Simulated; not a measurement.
# TaBe: candidate structures, part 4 of 4

Aim: relax 2 candidate structures of TaBe by the same steps and rank them by energy.

DFT PBE, scalar-relativistic, plane waves, PAW. The steps go on from the part before.

## (10) Results

What follows sums up all 4 parts.

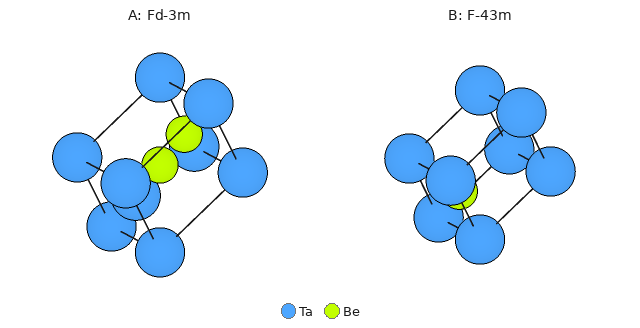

The relaxed structures, one cell each, at one scale.

Formation energies count from the elements, computed with the same settings in runs not shown here.

| candidate | start | space group at the end | atoms | volume (Å³/atom) | energy above the lowest (meV/atom) | gap on the mesh (eV) | formation energy (eV/atom) |
| --- | --- | --- | --- | --- | --- | --- | --- |
| A | NaTl (B32) type (Fd-3m, No. 227) | Fd-3m | 4 | 14.42 | 0.0 | 0.00 | +0.587 |
| B | zinc blende type (F-43m, No. 216) | F-43m | 2 | 17.92 | 1198.3 | 0.00 | +1.786 |

A (Fd-3m) is lowest, 1198 meV/atom under B. The ranking holds among these candidates alone. The lowest formation energy here, +0.59 eV/atom, is positive, so the elements lie lower than the structures tried; another structure of the compound can lie lower. The runs treat Ta without spin-orbit coupling.

Run times: 8 timed runs behind this (inputs of 2 to 4 atoms; 1 unconverged or failed) lasted 0.74 s to 2.1 min of wall time each (median 6.3 s), on one thread of Arm Neoverse V2. The hosts were shared with other jobs. The program was a development build.
